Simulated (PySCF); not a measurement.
# Ways to converge the SCF of GaCl, part 4 of 4

PySCF 2.14.0; each run moves one setting of the base script, with the edits that it forces. Earlier steps stand in the parts before.

### 6 Smearing width 0.001 hartree

Variant 4 changes smearing width: none → 0.001 hartree; step after the SCF: nevpt2 → none.

input.py reads:

```python
from pyscf import gto, scf

mol = gto.M(
    atom='Ga 0 0 0; Cl 0 0 2.175',
    basis='sbkjc',
    ecp={'Ga': 'sbkjc', 'Cl': 'sbkjc'},
    charge=0,
    spin=0,
    verbose=4,
)
mf = scf.RHF(mol)
mf = scf.addons.smearing_(mf, sigma=0.001, method='fermi')
mf.kernel()
mf.dip_moment()
print('orbital energies (hartree):', mf.mo_energy[..., max(0, mol.nelec[1]-3):mol.nelec[0]+3].round(4))
```

Launch:

```
$ OMP_NUM_THREADS=1 python input.py
```

Log:

```text
PySCF version 2.14.0

[INPUT] verbose = 4
[INPUT] num. atoms = 2
[INPUT] num. electrons = 28
[INPUT] charge = 0
[INPUT] spin (= nelec alpha-beta = 2S) = 0
[INPUT] symmetry False subgroup None
[INPUT] Mole.unit = angstrom
[INPUT] Symbol           X                Y                Z      unit          X                Y                Z       unit  Magmom
[INPUT]  1 Ga     0.000000000000   0.000000000000   0.000000000000 AA    0.000000000000   0.000000000000   0.000000000000 Bohr   0.0
[INPUT]  2 Cl     0.000000000000   0.000000000000   2.175000000000 AA    0.000000000000   0.000000000000   4.110154320929 Bohr   0.0

nuclear repulsion = 35.7650804621793
number of shells = 15
number of NR pGTOs = 78
number of NR cGTOs = 39
basis = sbkjc
ecp = {'Ga': 'sbkjc', 'Cl': 'sbkjc'}

******** <class 'pyscf.scf.smearing.SmearingRHF'> ********
method = SmearingRHF
initial guess = minao
damping factor = 0
level_shift factor = 0
DIIS = <class 'pyscf.scf.diis.CDIIS'>
diis_start_cycle = 1
diis_space = 8
diis_damp = 0
SCF conv_tol = 1e-09
SCF conv_tol_grad = None
SCF max_cycles = 50
direct_scf = True
direct_scf_tol = 1e-13
Set gradient conv threshold to 3.16228e-05
Initial guess from minao.
init E= -262.075090435831
    sigma = 0.001  Optimized mu = 0.311141107659  entropy = 1.5527274816
    Total E(T) = -240.814242012059  Free energy = -240.815794739541  E0 = -240.8150183758
cycle= 1 E= -240.814242012059  delta_E= 21.3  |g|= 11.9  |ddm|= 9.55
    sigma = 0.001  Optimized mu = -1.45230492612  entropy = -0
    Total E(T) = -237.194941527584  Free energy = -237.194941527584  E0 = -237.194941527584
cycle= 2 E= -237.194941527584  delta_E= 3.62  |g|= 10.8  |ddm|= 13.8
    sigma = 0.001  Optimized mu = -0.307049590636  entropy = -0
    Total E(T) = -270.49389671089  Free energy = -270.49389671089  E0 = -270.49389671089
cycle= 3 E= -270.49389671089  delta_E= -33.3  |g|= 2.23  |ddm|= 9.52
    sigma = 0.001  Optimized mu = -0.118921122821  entropy = -0
    Total E(T) = -268.058835015543  Free energy = -268.058835015543  E0 = -268.058835015543
cycle= 4 E= -268.058835015543  delta_E= 2.44  |g|= 2.74  |ddm|= 3.95
    sigma = 0.001  Optimized mu = -0.306751886497  entropy = -0
    Total E(T) = -271.763756932728  Free energy = -271.763756932728  E0 = -271.763756932728
cycle= 5 E= -271.763756932728  delta_E= -3.7  |g|=  0.7  |ddm|= 2.83
    sigma = 0.001  Optimized mu = -0.283774267809  entropy = -0
    Total E(T) = -271.90693757993  Free energy = -271.90693757993  E0 = -271.90693757993
cycle= 6 E= -271.90693757993  delta_E= -0.143  |g|= 0.0377  |ddm|= 0.894
    sigma = 0.001  Optimized mu = -0.291691334181  entropy = -0
    Total E(T) = -271.908898189102  Free energy = -271.908898189102  E0 = -271.908898189102
cycle= 7 E= -271.908898189102  delta_E= -0.00196  |g|= 0.0135  |ddm|= 0.161
    sigma = 0.001  Optimized mu = -0.300086453728  entropy = -0
    Total E(T) = -271.909047322463  Free energy = -271.909047322463  E0 = -271.909047322463
cycle= 8 E= -271.909047322463  delta_E= -0.000149  |g|= 0.00198  |ddm|= 0.0395
    sigma = 0.001  Optimized mu = -0.299675702667  entropy = -0
    Total E(T) = -271.909060892407  Free energy = -271.909060892407  E0 = -271.909060892407
cycle= 9 E= -271.909060892407  delta_E= -1.36e-05  |g|= 0.000607  |ddm|= 0.0138
    sigma = 0.001  Optimized mu = -0.299624284125  entropy = -0
    Total E(T) = -271.909061574948  Free energy = -271.909061574948  E0 = -271.909061574948
cycle= 10 E= -271.909061574948  delta_E= -6.83e-07  |g|= 7.04e-05  |ddm|= 0.00272
    sigma = 0.001  Optimized mu = -0.299603907047  entropy = -0
    Total E(T) = -271.909061585532  Free energy = -271.909061585532  E0 = -271.909061585532
cycle= 11 E= -271.909061585532  delta_E= -1.06e-08  |g|= 9.95e-06  |ddm|= 0.000392
    sigma = 0.001  Optimized mu = -0.299596713553  entropy = -0
    Total E(T) = -271.909061585672  Free energy = -271.909061585672  E0 = -271.909061585672
cycle= 12 E= -271.909061585672  delta_E= -1.4e-10  |g|= 1.16e-06  |ddm|= 4.52e-05
    sigma = 0.001  Optimized mu = -0.299597068  entropy = -0
    Total E(T) = -271.909061585675  Free energy = -271.909061585675  E0 = -271.909061585675
Extra cycle  E= -271.909061585675  delta_E= -3.52e-12  |g|= 7.85e-07  |ddm|= 4.38e-06
converged SCF energy = -271.909061585675
Dipole moment(X, Y, Z, Debye):  0.00000, -0.00000, -3.08516
orbital energies (hartree): [-0.4442 -0.4442 -0.3548  0.0406  0.0406  0.132 ]
```

Run time: 0.61 s. Hardware: 1 thread of Intel Xeon 6975P-C, shared host.

This run: E(SCF) = -271.909062 Eh (no change), 12 cycles, μ = 3.09 D.

The energy is that at the smeared occupations, without the entropy term.

### 7 Side by side

The summary covers parts 1 to 4.

```csv
run,E(SCF) (hartree),from base (eV),cycles,gap (eV),SCF dipole (D),after the SCF
base,-271.909062,0,12,10.76,3.09,"NEVPT2 correlation -11.379 eV (from the SCF energy, the CASSCF gain included)"
level shift 0.1 hartree,-271.909062,0.0000,13,10.76,3.09,"NEVPT2 correlation -11.379 eV (from the SCF energy, the CASSCF gain included)"
DIIS space 2,-271.909062,0.0000,18,10.76,3.09,"NEVPT2 correlation -11.379 eV (from the SCF energy, the CASSCF gain included)"
level shift 0.3 hartree,-271.909062,0.0000,16,10.76,3.09,"NEVPT2 correlation -11.379 eV (from the SCF energy, the CASSCF gain included)"
smearing width 0.001 hartree,-271.909062,0.0000,12,n/a,3.09,n/a
```

Wall time on 1 thread of Intel Xeon 6975P-C, shared host, start-up included: base 1.7 s; level shift 0.1 hartree 1.6 s; DIIS space 2 1.8 s; level shift 0.3 hartree 1.6 s; smearing width 0.001 hartree 0.61 s.

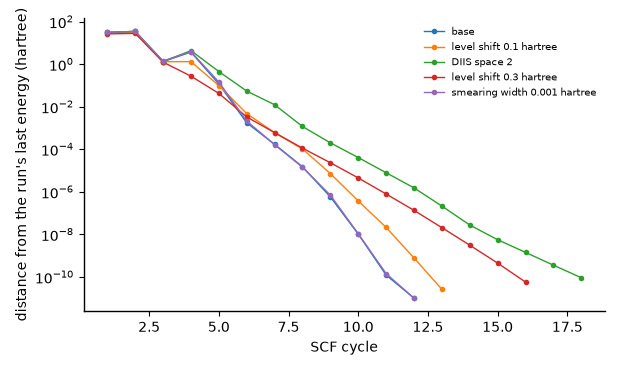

How each run approaches its own final energy.

**Reading.** The SCF energy stays the same, to the digits that matter, with level shift 0.1 hartree or DIIS space 2 or level shift 0.3 hartree or smearing width 0.001 hartree. The base needs 12 cycles and the run with DIIS space 2 needs 18.
